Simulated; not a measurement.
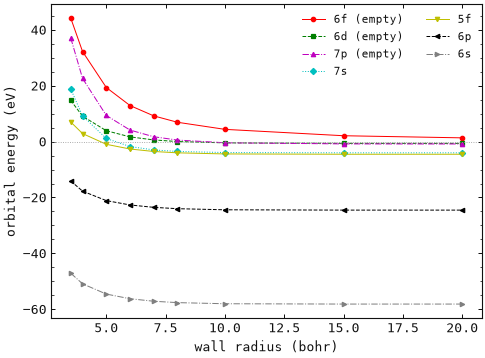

System: the neutral einsteinium atom, configuration [Rn] 5f11 7s2. It is put inside a hard spherical wall of varying radius. Computed with the in-house radial solver: scalar-relativistic Kohn-Sham, PBE, spin-unpolarised, spherical densities, point nucleus. The plot shows the outer orbital energies.

How do the levels move, and do any cross?

The levels rise as the wall closes in: 7s goes from −4.01 eV at 20 bohr to 18.9 eV at 3.5 bohr and passes zero between 6 and 5 bohr. On compression 6d drops below 7p between 15 and 10 bohr and 6d drops below 7s between 5 and 4 bohr; in each crossing pair the level of higher l rises less. The fastest to rise is 6f (by 42.9 eV), the slowest 6p (by 10.4 eV): the wall presses hardest on the most extended orbitals.

Time and hardware: 9 timed runs behind this took 0.14 to 0.18 s of wall time each (median 0.17 s), on one thread (processor not recorded).
